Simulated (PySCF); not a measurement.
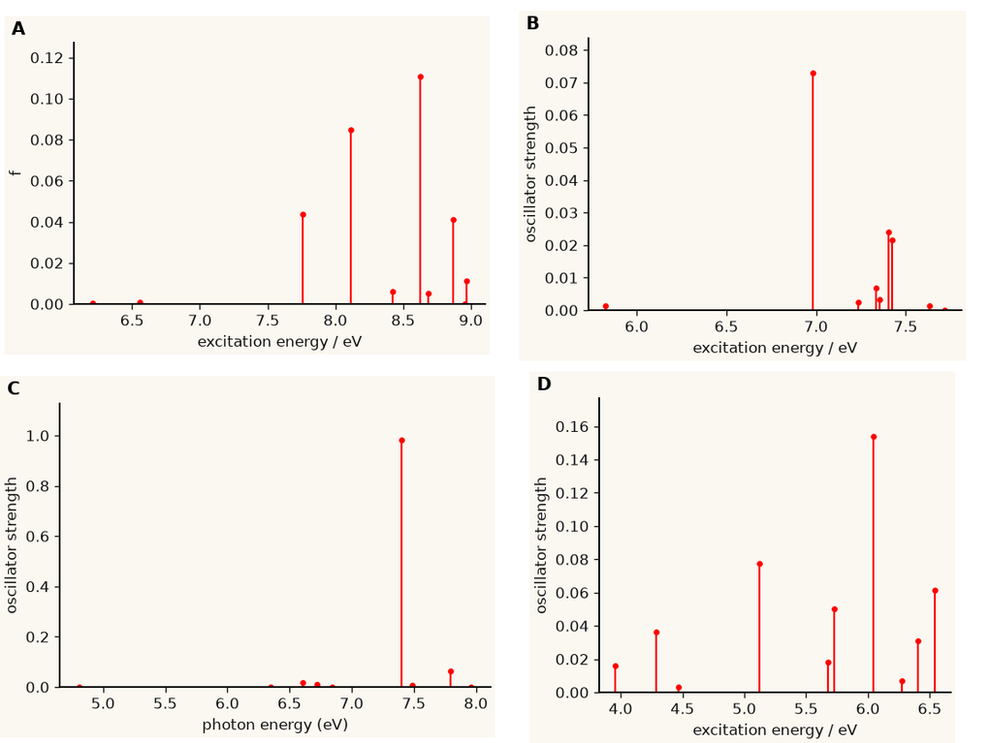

Vertical TDDFT excitations, PBE0/def2-SVPD, PySCF 2.14.0, at a PBE0-D3(BJ)/def2-SVP geometry (no frequency check), gas phase. Each panel shows the lowest singlet states that were computed.

Assign the panels.
1. C₆H₄ClNO₂, SMILES O=[N+]([O-])c1ccccc1Cl
2. CH₂BrF, SMILES FCBr
3. Si₃NH₉, SMILES [SiH3]N([SiH3])[SiH3]
4. C₃H₃Cl, SMILES C=C=CCl

A: 2 (S1 at 6.21 eV, brightest at 8.63 eV)
B: 3 (S1 at 5.83 eV, brightest at 6.98 eV)
C: 4 (S1 at 4.81 eV, brightest at 7.40 eV)
D: 1 (S1 at 3.96 eV, brightest at 6.04 eV)

Caveats, for all or some of the runs: core orbitals are frozen in the response; one conformer of a flexible molecule; spin-orbit coupling is left out, and with Br it can shift these levels and split any degenerate set; states above the negative HOMO energy depend on the basis.

Timing: 4 timed runs behind this (TDDFT PBE0/def2-SVPD; inputs of 5 to 14 atoms) took 15 s to 6.1 min of wall time each, on one thread of Arm Neoverse N1 or Arm Neoverse V1. The hosts were shared, so the times are rough.
